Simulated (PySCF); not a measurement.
Consider C$_{5}$H$_{16}$InN.

```yaml
atoms:
  - { symbol: In, position_ang: [-0.2214, -0.0208, -1.1337] }
  - { symbol: N, position_ang: [-0.1872, -0.0076, 1.2899] }
  - { symbol: C, position_ang: [0.3262, 1.2520, 1.8079] }
  - { symbol: C, position_ang: [0.5130, -1.1743, 1.8074] }
  - { symbol: H, position_ang: [-1.1783, -0.0854, 1.5167] }
  - { symbol: H, position_ang: [-0.2708, 2.0857, 1.4136] }
  - { symbol: H, position_ang: [1.3632, 1.3885, 1.4670] }
  - { symbol: H, position_ang: [0.3172, 1.2919, 2.9130] }
  - { symbol: H, position_ang: [0.5033, -1.2191, 2.9124] }
  - { symbol: H, position_ang: [0.0528, -2.0889, 1.4085] }
  - { symbol: H, position_ang: [1.5602, -1.1482, 1.4717] }
  - { symbol: C, position_ang: [1.9469, -0.0334, -1.4158] }
  - { symbol: H, position_ang: [2.1934, 0.0540, -2.4859] }
  - { symbol: H, position_ang: [2.4002, -0.9678, -1.0492] }
  - { symbol: H, position_ang: [2.4276, 0.8136, -0.9003] }
  - { symbol: C, position_ang: [-1.3205, 1.8564, -1.3742] }
  - { symbol: H, position_ang: [-2.1939, 1.9001, -0.7031] }
  - { symbol: H, position_ang: [-1.6993, 1.9459, -2.4046] }
  - { symbol: H, position_ang: [-0.6861, 2.7346, -1.1764] }
  - { symbol: C, position_ang: [-1.3395, -1.8940, -1.3158] }
  - { symbol: H, position_ang: [-2.1971, -1.9163, -0.6234] }
  - { symbol: H, position_ang: [-0.7085, -2.7734, -1.1129] }
  - { symbol: H, position_ang: [-1.7442, -2.0040, -2.3344] }
```

Geometry: PBE0-D3(BJ)/def2-SVP; core potentials replace the inner electrons of In.

All numbers below come from PBE0/def2-SVPD, SCF density, gas phase, scalar-relativistic core potentials on the heavy atoms (PySCF 2.14.0).

What will maps of the electron density and electron localisation function show?

Answer. C–N (1.46 Å): ρ is about 1.9 e/Å³ halfway; the ELF peaks at about 0.95 between the atoms, as expected for a shared electron pair.
C–In (2.19 Å): ρ at the midpoint is about 0.61 e/Å³; the ELF peaks at about 0.90 in the valence shell of C, 0.7 Å from its nucleus, and drops to about 0.15 between the two atoms.
In–N (2.42 Å): the density is about 0.32 e/Å³ at the midpoint; the ELF peaks at about 0.95 in the valence shell of N, 0.7 Å from its nucleus, and drops to about 0.10 between the two atoms.
C–H (1.11 Å): the density is about 1.9 e/Å³ at the midpoint; the ELF climbs to about 1 towards the hydrogen, as it does in any bond to H: a covalent bond by its length.

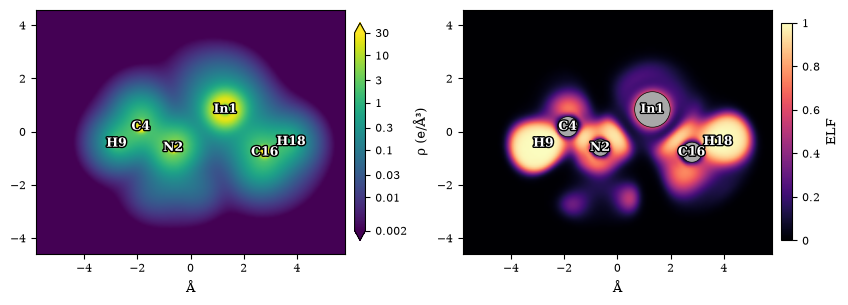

Computed electron density and electron localisation function on the plane of atoms In1, N2 and C4, in this order. Grey discs cover the atomic cores in the ELF map. 

The TDDFT PBE0/def2-SVPD run behind this (23 atoms in its input) took 5.6 min on one thread of Intel Xeon at 2.5 GHz, with a peak memory of 1.3 GiB. The host was shared with other jobs, which can slow a run.
